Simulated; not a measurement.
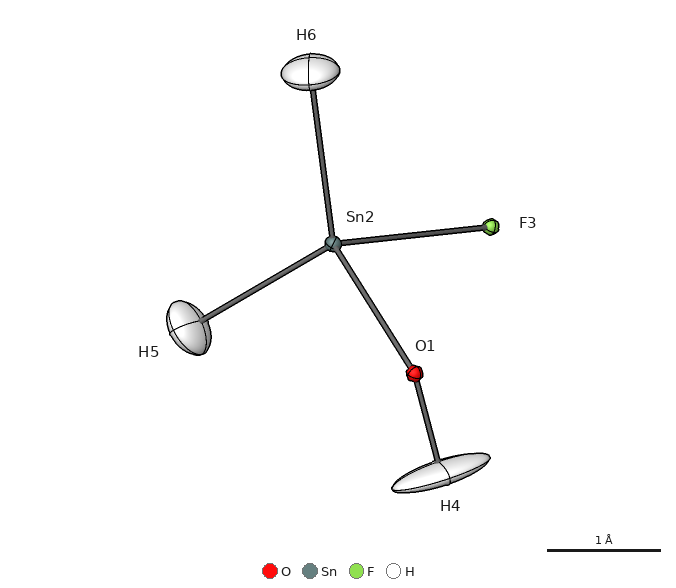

Displacement ellipsoids at the 50 % level, from the internal vibrations of the free molecule (harmonic, no overall translation or rotation; no half-axis is drawn under 0.075 Å). Vibrations computed with RKS PBE0-D4/def2-TZVP, core potentials on Sn. Temperature: 0 K (zero-point motion alone).

Give the displacement parameters, one line for each set of equivalent atoms.

```csv
atom,U_eq (Å²),rms amplitudes (Å)
O1,0.0014,"0.018, 0.037, 0.051"
Sn2,0.00006,"0.004, 0.006, 0.011"
F3,0.0012,"0.014, 0.035, 0.048"
H4,0.0395,"0.069, 0.143, 0.305"
H5,0.0218,"0.092, 0.167, 0.170"
H6,0.0218,"0.091, 0.169, 0.170"
```

Run time: a run of the PBE0-D4/def2-TZVP vibrational analysis behind this (6 atoms in its input) took 45 s of wall time on 2 threads of AMD EPYC 7R13. The host was shared, so the time is rough. The program was a development build.
